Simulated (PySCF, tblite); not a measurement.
# C5H8OSeSi: geometry, infrared bands and NMR shifts

Aim: predict the infrared bands and NMR shifts of C5H8OSeSi (`CC1=C[C@@H](C=O)[Si@H]1[SeH]`).

Computed with tblite 0.8.0 and PySCF 2.14.0, with density-fitted response routines of our own, on a single molecule in the gas phase. Atoms count from 0, in the outputs and in this text.

### Step 1. The starting structure

16 atoms, charge 0, multiplicity 1; geometry from: force field or distance geometry start.

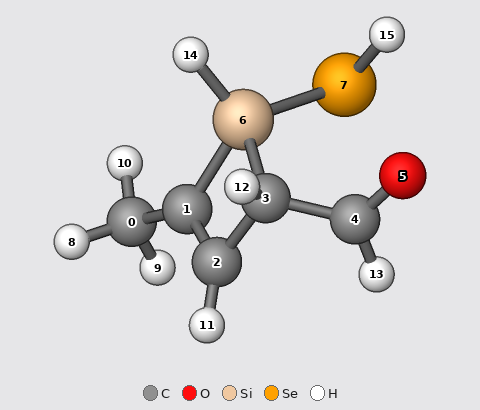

As it starts; carbon grey, oxygen red, silicon light orange, selenium orange, hydrogen white, atoms numbered.

### Step 2. Geometry optimisation with GFN2-xTB

What the job is given:

```
{"job": {"kind": "relax", "xc": "GFN2-xTB", "basis": "xTB"}, "charge": 0, "multiplicity": 1}
C      1.967300     1.546200     0.325500
C      0.839200     0.681200    -0.152300
C      0.798100    -0.390100    -1.039400
C     -0.694700    -0.612500    -0.906100
C     -0.997700    -2.004600    -0.390100
O     -2.159100    -2.369800    -0.271500
Si    -0.947400     0.618500     0.295100
Se    -1.228300    -0.126800     2.443100
H      2.393900     2.094000    -0.535900
H      2.741700     0.922800     0.800600
H      1.574900     2.276700     1.069100
H      1.539800    -0.869900    -1.654600
H     -1.229200    -0.398500    -1.838800
H     -0.188600    -2.694900    -0.164200
H     -1.711500     1.801900    -0.142000
H     -2.706000    -0.465200     2.150000
```

Started as:

```console
OMP_NUM_THREADS=1 python probes_run.py task.json out
```

The driver reads the jobs from task.json and runs them one after another.

The program printed:

```text
step      E/eV     max force
  0    -643.81244    7.487
  1    -644.55365    2.662
  2    -644.66689    2.337
  3    -644.74572    0.828
  4    -644.77642    0.558
  5    -644.79014    0.376
  6    -644.81200    0.370
  7    -644.83113    0.454
  8    -644.84347    0.407
  9    -644.85498    0.242
 10    -644.86135    0.181
 11    -644.86619    0.164
 12    -644.87126    0.273
 13    -644.87830    0.311
 14    -644.88559    0.223
 15    -644.89038    0.145
 16    -644.89312    0.126
 17    -644.89516    0.115
 18    -644.89704    0.107
 19    -644.89938    0.119
 20    -644.90215    0.125
 21    -644.90493    0.111
 22    -644.90724    0.112
 23    -644.90923    0.109
 24    -644.91110    0.123
 25    -644.91267    0.079
 26    -644.91378    0.086
 27    -644.91473    0.082
 28    -644.91594    0.126
 29    -644.91752    0.138
 30    -644.91917    0.089
 31    -644.92051    0.078
 32    -644.92145    0.062
 33    -644.92220    0.073
 34    -644.92295    0.082
 35    -644.92377    0.089
 36    -644.92483    0.090
 37    -644.92641    0.158
 38    -644.92826    0.177
 39    -644.93038    0.189
 40    -644.93248    0.127
 41    -644.93507    0.148
 42    -644.93639    0.170
 43    -644.93960    0.143
 44    -644.94164    0.127
 45    -644.94357    0.093
 46    -644.94420    0.190
 47    -644.94568    0.089
 48    -644.94645    0.053
 49    -644.94719    0.054
 50    -644.94761    0.060
 51    -644.94803    0.057
 52    -644.94848    0.052
 53    -644.94904    0.056
 54    -644.94969    0.073
 55    -644.95040    0.082
 56    -644.95109    0.074
 57    -644.95169    0.051
 58    -644.95214    0.042
 59    -644.95245    0.059
 60    -644.95269    0.033
 61    -644.95296    0.068
 62    -644.95331    0.052
 63    -644.95394    0.066
 64    -644.95425    0.064
 65    -644.95465    0.043
 66    -644.95496    0.035
 67    -644.95522    0.032
 68    -644.95536    0.031
 69    -644.95547    0.029
 70    -644.95560    0.029
 71    -644.95578    0.050
 72    -644.95600    0.063
 73    -644.95622    0.051
 74    -644.95640    0.028
 75    -644.95654    0.030
 76    -644.95668    0.033
 77    -644.95681    0.034
 78    -644.95690    0.021
 79    -644.95698    0.023
 80    -644.95705    0.032
 81    -644.95717    0.039
 82    -644.95734    0.043
 83    -644.95751    0.029
 84    -644.95765    0.045
 85    -644.95776    0.034
 86    -644.95790    0.041
 87    -644.95808    0.045
 88    -644.95830    0.052
 89    -644.95856    0.051
 90    -644.95887    0.045
 91    -644.95923    0.057
 92    -644.95954    0.048
 93    -644.95971    0.036
 94    -644.95972    0.084
 95    -644.95985    0.083
 96    -644.96001    0.036
 97    -644.96022    0.027
 98    -644.96090    0.184
 99    -644.96151    0.071
100    -644.96235    0.070
101    -644.93489    1.521
102    -644.96304    0.073
103    -644.96348    0.052
104    -644.96511    0.068
105    -644.96557    0.215
106    -644.96604    0.047
107    -644.96625    0.045
108    -644.96677    0.047
109    -644.96702    0.048
110    -644.96744    0.054
111    -644.96793    0.048
112    -644.96833    0.046
113    -644.96856    0.044
114    -644.96879    0.039
115    -644.96906    0.038
116    -644.96935    0.039
117    -644.96960    0.046
118    -644.96979    0.036
119    -644.96995    0.058
120    -644.97012    0.034
121    -644.97043    0.044
122    -644.97097    0.046
123    -644.97164    0.047
124    -644.97242    0.052
125    -644.97311    0.047
126    -644.97362    0.059
127    -644.97393    0.058
128    -644.97413    0.037
129    -644.97429    0.025
130    -644.97448    0.045
131    -644.97473    0.069
132    -644.97510    0.083
133    -644.97555    0.089
134    -644.97615    0.074
135    -644.97690    0.085
136    -644.97776    0.127
137    -644.97868    0.144
138    -644.97900    0.146
139    -644.98032    0.087
140    -644.98123    0.059
141    -644.98264    0.153
142    -644.98346    0.196
143    -644.98431    0.173
144    -644.98508    0.127
145    -644.98573    0.069
146    -644.98632    0.085
147    -644.98719    0.082
148    -644.98854    0.118
149    -644.99004    0.121
150    -644.99154    0.097
151    -644.99311    0.102
152    -644.99312    0.240
153    -644.99496    0.055
154    -644.99547    0.044
155    -644.99612    0.047
156    -644.99631    0.035
157    -644.99650    0.028
158    -644.99664    0.032
159    -644.99676    0.027
160    -644.99685    0.029
161    -644.99692    0.029
162    -644.99704    0.030
163    -644.99718    0.037
164    -644.99733    0.041
165    -644.99750    0.053
166    -644.99768    0.046
167    -644.99789    0.046
168    -644.99810    0.046
169    -644.99839    0.050
170    -644.99874    0.040
171    -644.99914    0.043
172    -644.99935    0.030
173    -644.99954    0.024
174    -644.99955    0.063
175    -644.99972    0.026
176    -644.99982    0.022
177    -644.99998    0.020
178    -645.00007    0.022
179    -645.00015    0.031
180    -645.00021    0.030
181    -645.00028    0.033
182    -645.00034    0.025
183    -645.00040    0.037
184    -645.00049    0.028
185    -645.00066    0.030
186    -645.00086    0.025
187    -645.00100    0.021
188    -645.00111    0.021
189    -645.00119    0.027
190    -645.00128    0.023
191    -645.00132    0.026
192    -645.00135    0.010
```

Relaxation path: (not every step is listed)

```
step  energy from step 0 (eV)  largest force (eV/Å)
   0                   0.0000                7.4871
   1                  -0.7412                2.6617
   2                  -0.8544                2.3368
   3                  -0.9333                0.8279
   4                  -0.9640                0.5575
   5                  -0.9777                0.3764
   6                  -0.9996                0.3701
   7                  -1.0187                0.4535
   8                  -1.0310                0.4074
  25                  -1.1002                0.0791
  42                  -1.1239                0.1700
  59                  -1.1400                0.0590
  76                  -1.1442                0.0333
  93                  -1.1473                0.0362
 110                  -1.1550                0.0544
 127                  -1.1615                0.0579
 144                  -1.1726                0.1275
 161                  -1.1845                0.0294
 178                  -1.1876                0.0218
 187                  -1.1886                0.0212
 188                  -1.1887                0.0210
 189                  -1.1887                0.0273
 190                  -1.1888                0.0234
 191                  -1.1889                0.0256
 192                  -1.1889                0.0097
```

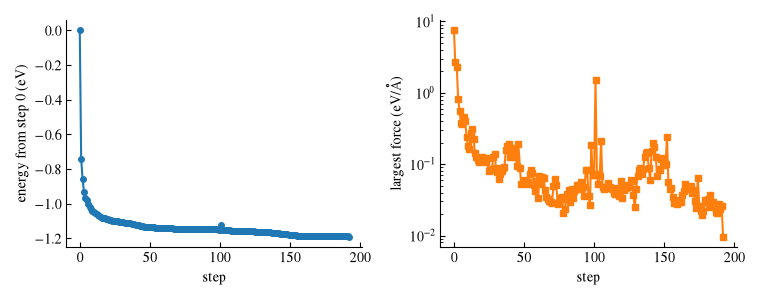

Energy and force, step by step.

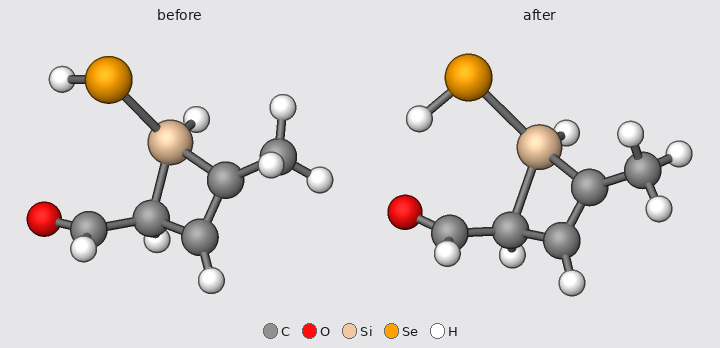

The geometry before (left) and after (right).

Distances of close pairs at the start and the end, largest changes first:

```
   bond  before (Å)  after (Å)  change (Å)
 C3–Si6       1.738      1.962      +0.223
Se7–H15       1.544      1.435      -0.109
 C1–Si6       1.843      1.904      +0.062
  C1–C2       1.392      1.337      -0.054
  C3–C4       1.515      1.466      -0.049
Si6–Se7       2.291      2.266      -0.025
 C0–H10       1.114      1.089      -0.025
 C4–H13       1.087      1.108      +0.021
```

The next job starts from the end point, and lists it.

### Step 3. Vibrational analysis with GFN2-xTB

What the job is given:

```
{"job": {"kind": "ir", "xc": "GFN2-xTB", "basis": "xTB"}, "charge": 0, "multiplicity": 1}
C      2.073448     1.500457     0.286304
C      0.869351     0.721080    -0.100541
C      0.753798    -0.330067    -0.919200
C     -0.696568    -0.709112    -0.903004
C     -1.020221    -1.979604    -0.247266
O     -2.124610    -2.285381     0.147641
Si    -0.995447     0.835197     0.269088
Se    -1.952434     0.274556     2.245369
H      1.955684     2.544398    -0.001461
H      2.965395     1.099714    -0.191383
H      2.206240     1.469974     1.367038
H      1.523762    -0.845241    -1.472022
H     -1.227631    -0.616488    -1.847788
H     -0.155197    -2.641296    -0.044485
H     -1.723028     1.943409    -0.350288
H     -2.460141    -0.972652     1.750586
```

The program printed:

```text
mode    cm-1     km/mol
  1      59.3      1.39
  2      79.4     33.79
  3      95.7      1.18
  4     116.7      0.34
  5     126.3      7.20
  6     176.4      6.98
  7     257.7      4.64
  8     299.2     24.56
  9     330.6      7.71
 10     344.5     15.09
 11     427.6     33.36
 12     466.3     15.43
 13     508.9     61.41
 14     587.3     42.20
 15     602.2    121.55
 16     641.6    149.64
 17     661.3     29.14
 18     701.7    120.71
 19     820.3     16.55
 20     841.0    105.64
 21     963.6     34.40
 22    1003.2     19.94
 23    1017.0      1.56
 24    1050.5     50.03
 25    1102.3     21.11
 26    1163.0     12.32
 27    1200.0     16.06
 28    1251.4     13.38
 29    1378.1     19.89
 30    1393.4      7.24
 31    1467.0      8.66
 32    1475.0      6.49
 33    1653.5      2.02
 34    1703.9    316.77
 35    2081.6     73.16
 36    2243.1    282.24
 37    2755.3    117.04
 38    2979.1     11.51
 39    3005.3     18.38
 40    3018.3     14.87
 41    3026.2     25.43
 42    3076.1     59.29
```

Which atoms move in the most intense modes:

```
cm⁻¹  km/mol                                 atoms
 602   121.5                              H14 69 %
 642   149.6                     Si6 38 %, C2 15 %
 702   120.7  H15 19 %, C3 19 %, Si6 16 %, C0 11 %
 841   105.6           H12 43 %, H13 21 %, C4 15 %
1704   316.8                      C4 59 %, O5 37 %
2082    73.2                              H15 98 %
2243   282.2                              H14 97 %
2755   117.0                              H13 94 %
```

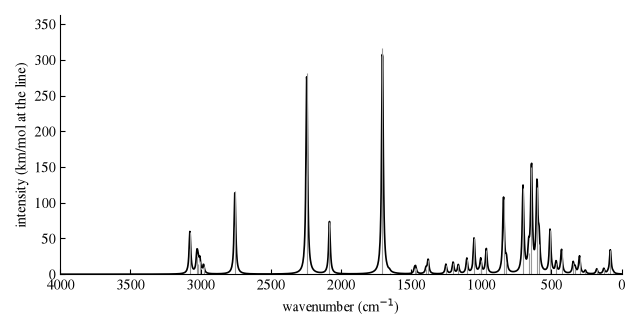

The infrared spectrum from these modes, unscaled. Lines are broadened to a width of 14 cm⁻¹ (Lorentzian).

### Step 4. Nuclear shieldings: PBE0/pcSseg-1

Same as in step 3 but for these lines:

```diff
@@ -1,2 +1,2 @@
-{"job": {"kind": "ir", "xc": "GFN2-xTB", "basis": "xTB"}, "charge": 0, "multiplicity": 1}
+{"job": {"kind": "nmr", "xc": "PBE0", "basis": "pcSseg-1"}, "charge": 0, "multiplicity": 1}
 C      2.073448     1.500457     0.286304
```

Method: GIAO PBE0/pcSseg-1 NMR shielding, non-relativistic, gas phase.

The program printed:

```text
coarse grid: 64600 points
cycle   1  E = -2960.4351238615  dE =  2.214e-01  |g| = 1.023e+00  |ddm| = 3.894e+00
cycle   2  E = -2960.0677722557  dE =  3.674e-01  |g| = 1.618e+00  |ddm| = 2.503e+00
cycle   3  E = -2960.5519805999  dE = -4.842e-01  |g| = 3.766e-01  |ddm| = 2.131e+00
cycle   4  E = -2960.5768753392  dE = -2.489e-02  |g| = 9.587e-02  |ddm| = 3.753e-01
cycle   5  E = -2960.5788898933  dE = -2.015e-03  |g| = 3.112e-02  |ddm| = 1.403e-01
cycle   6  E = -2960.5791444639  dE = -2.546e-04  |g| = 9.639e-03  |ddm| = 4.473e-02
cycle   7  E = -2960.5791659141  dE = -2.145e-05  |g| = 3.486e-03  |ddm| = 1.093e-02
cycle   8  E = -2960.5791686340  dE = -2.720e-06  |g| = 9.809e-04  |ddm| = 3.927e-03
final grid: 135224 points
cycle   9  E = -2960.5791606442  dE =  3.236e-07  |g| = 1.663e-03  |ddm| = 3.181e-03
cycle  10  E = -2960.5791590741  dE =  1.570e-06  |g| = 3.184e-03  |ddm| = 3.804e-03
cycle  11  E = -2960.5791612430  dE = -2.169e-06  |g| = 3.076e-04  |ddm| = 2.637e-03
cycle  12  E = -2960.5791612644  dE = -2.143e-08  |g| = 3.781e-05  |ddm| = 3.283e-04
cycle  13  E = -2960.5791612648  dE = -3.379e-10  |g| = 8.603e-06  |ddm| = 4.658e-05
converged SCF energy = -2960.5791612648

GIAO shielding tensors (ppm)
atom      isotropic    diamagn.    paramagn.     s11        s22        s33       span
  0 C      164.218     245.760     -81.541    148.503    157.227    186.925     38.422
  1 C       15.295     264.173    -248.878    -82.575    -10.528    138.989    221.564
  2 C       39.635     258.047    -218.412    -71.314     54.502    135.716    207.029
  3 C      136.752     258.945    -122.193    116.514    134.967    158.774     42.260
  4 C      -25.011     251.552    -276.563   -108.827    -56.163     89.957    198.783
  5 O     -345.391     398.995    -744.386   -993.599   -403.589    361.015   1354.614
  6 Si     349.804     880.119    -530.315    279.748    381.246    388.417    108.670
  7 Se    2198.493    3002.813    -804.320   2057.860   2123.345   2414.274    356.414
  8 H       29.757      27.757       2.000     25.785     28.147     35.339      9.554
  9 H       29.644      28.635       1.010     25.640     28.151     35.142      9.502
 10 H       29.604      28.479       1.125     25.292     29.085     34.436      9.144
 11 H       24.553      34.017      -9.464     23.308     23.744     26.606      3.298
 12 H       28.443      31.884      -3.441     25.588     26.562     33.180      7.591
 13 H       21.768      29.674      -7.906     18.802     21.355     25.146      6.345
 14 H       25.747      28.841      -3.094     21.213     24.608     31.420     10.206
 15 H       29.861      31.348      -1.488     17.815     24.820     46.948     29.133
```

Wall time 48 s (1 thread of Arm Neoverse V2, shared host); peak memory 1 GiB.

The references, computed at this level on geometries of the same kind, shield at (ppm): 1H TMS 31.72, 13C TMS 186.9, 29Si TMS 349.2, 17O H2O 336.1, 77Se Me2Se 1758. Their shielding less the atom's gives the shift. The references are single molecules in the gas phase, so shifts against H2O, NH3, PH3, H3PO4 or CFCl3 are not on the usual liquid scales and can be off by tens of ppm. Atoms listed in one row are averaged.

```
      atoms                                                    environment  σ (ppm)  δ (ppm)
         C4                                       aldehyde carbonyl carbon    -25.0    211.9
         C1                                fully substituted alkene carbon     15.3    171.6
         C2                                                      alkene CH     39.6    147.3
         C3                           sp3 CH bonded to Si, α to a carbonyl    136.8     50.2
         C0                                          allylic methyl carbon    164.2     22.7
        H13                        hydrogen on an aldehyde carbonyl carbon    21.77     9.95
        H11                                       hydrogen on an alkene CH    24.55     7.16
        H14  hydrogen on a silicon bonded to 2 C, Se, in a 4-membered ring    25.75     5.97
        H12            hydrogen on an sp3 CH bonded to Si, α to a carbonyl    28.44     3.27
H8, H9, H10                           hydrogen on an allylic methyl carbon    29.67     2.05
        H15                            hydrogen on a selenium bonded to Si    29.86     1.86
         O5                                                aldehyde oxygen   -345.4    681.5
        Si6             silicon bonded to 2 C, Se, H, in a 4-membered ring    349.8     -0.6
        Se7                                       selenium bonded to Si, H     2198     -440
```

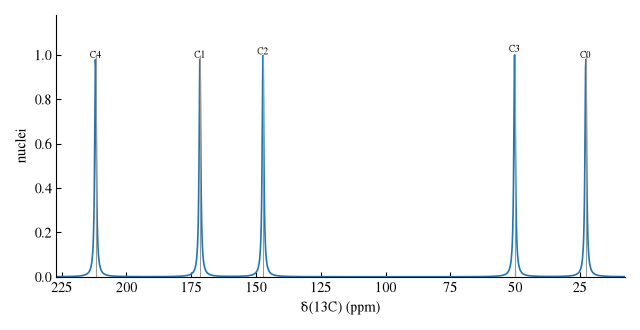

13C lines at the computed shifts, without couplings. Lines are broadened to a width of 0.76 ppm (Lorentzian).

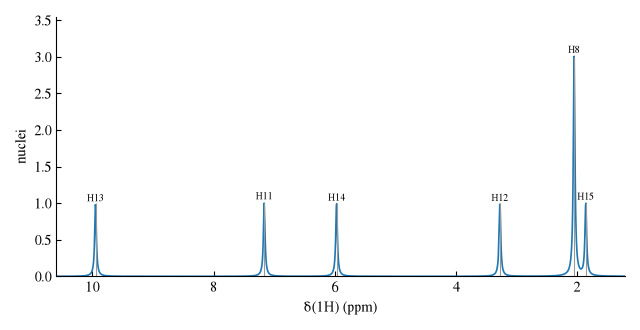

1H lines at the computed shifts, without couplings. Lines are broadened to a width of 0.03 ppm (Lorentzian).

The run also stored atomic charges by several schemes (e):

```
atoms  Mulliken    IAO  Hirshfeld  ESP fit
   C0     -0.15  -0.43      -0.12    -0.39
   C1     -0.46  -0.23      -0.07     0.06
   C2     -0.07  -0.15      -0.04    -0.27
   C3     -0.53  -0.41      -0.12    -0.51
   C4      0.31   0.27       0.12     0.43
   O5     -0.40  -0.42      -0.23    -0.45
  Si6      0.86   0.74       0.32     0.38
  Se7     -0.45  -0.23      -0.10    -0.26
```

Mulliken charges:

C0 -0.15; C1 -0.46; C2 -0.07; C3 -0.53; C4 0.31; O5 -0.40; Si6 0.86; Se7 -0.45; H8 0.13; H9 0.12; H10 0.13; H11 0.08; H12 0.18; H13 0.08; H14 -0.05; H15 0.20

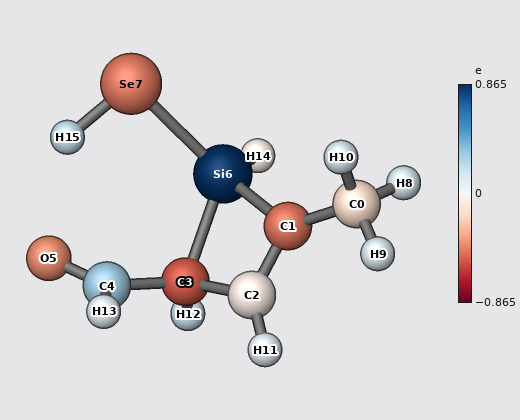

Mulliken charges, as colours on the atoms.

Mayer bond orders: C0–C1 1.06, C1–C2 1.78, C2–C3 0.99, C3–C4 0.99, C4–O5 1.92, C3–Si6 0.81, Si6–Se7 1.04, Si6–C1 0.87.

Ring of atoms C1, C2, C3, Si6: NICS(0) -0.7, NICS(1) -3.2, NICS(1)zz 2.8 ppm (means of both faces).

The fields below are evaluated on a grid from the run's orbitals.

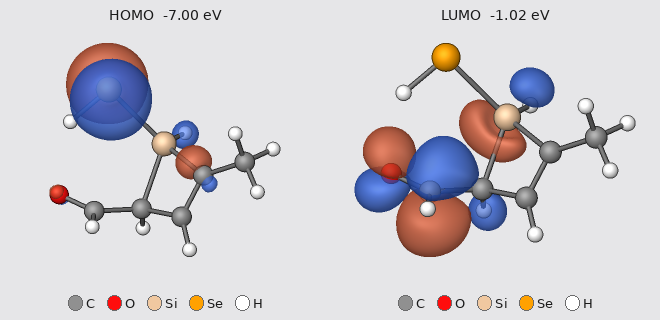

Frontier orbitals at PBE0/pcSseg-1; each surface holds 70 % of the orbital's density, blue and red mark the sign.

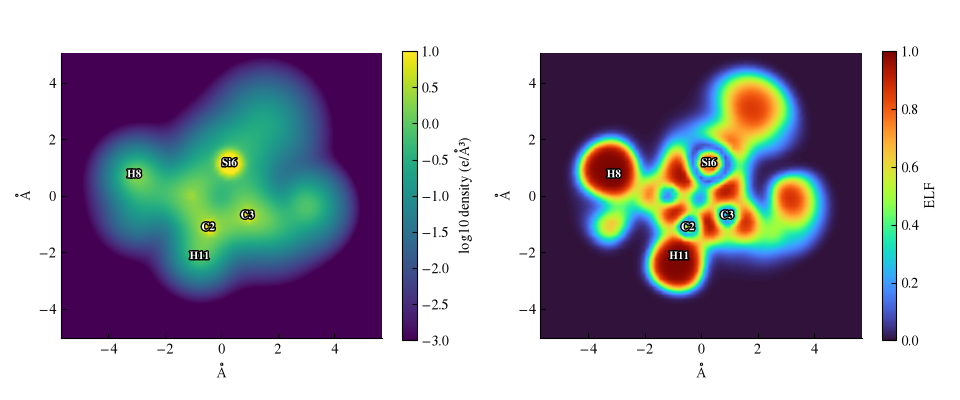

Density (left) and ELF (right) in a plane through or near 5 of the atoms.

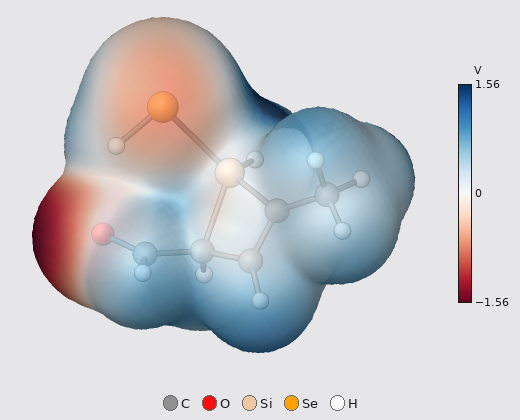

Electrostatic potential on the surface of density 0.002 e/bohr³; red is low, blue high. It runs from -1.49 V near O5 to 1.56 V near Si6.

### Step 5. What came out

| quantity | value |
| --- | --- |
| strongest single infrared mode (GFN2-xTB) | 1704 cm⁻¹, 317 km/mol |
| zero-point energy (GFN2-xTB) | 68.8 kcal/mol |
| 13C shifts against TMS (PBE0/pcSseg-1) | 211.9, 171.6, 147.3, 50.2, 22.7 ppm |
| 1H shifts against TMS (PBE0/pcSseg-1, means over atoms taken as alike) | 9.95, 7.16, 5.97, 3.27, 2.05, 1.86 ppm |
| 17O shifts against H2O (PBE0/pcSseg-1) | 681.5 ppm |
| 29Si shifts against TMS (PBE0/pcSseg-1) | -0.6 ppm |
| 77Se shifts against Me2Se (PBE0/pcSseg-1) | -440 ppm |
| surface potential, least and greatest | -1.49 V and 1.56 V |

What this shows: The optimisation took 192 steps and gained 1.189 eV; among the close pairs (by a distance rule), C3–Si6 changed most, from 1.738 to 1.962 Å. All 42 modes are real, so the xTB geometry is a minimum. The strongest single mode, at 1704 cm⁻¹, moves mainly C4 and O5. GFN2-xTB is a fitted tight-binding method: band positions and strengths are rough. Its intensities can rank the bands wrongly. The most deshielded carbon is C4 (aldehyde carbonyl carbon), at 211.9 ppm: low-lying n→π* states of the double bond to the heteroatom give a large paramagnetic term (-277 ppm). H13 (hydrogen on an aldehyde carbonyl carbon) lies farthest downfield among hydrogen, at 9.95 ppm; the C=O anisotropy and electron withdrawal place aldehyde protons far downfield. At PBE0/pcSseg-1: The largest span, 1355 ppm, is at O5, where the paramagnetic term is -744 ppm. At PBE0/pcSseg-1, counted by nearest atom on the grid, the HOMO lies on Se7 74 %; H15 10 %, the LUMO on C4 36 %; O5 24 %. Spin-orbit coupling is left out, which matters for shieldings and couplings at and beside the heavy atoms.
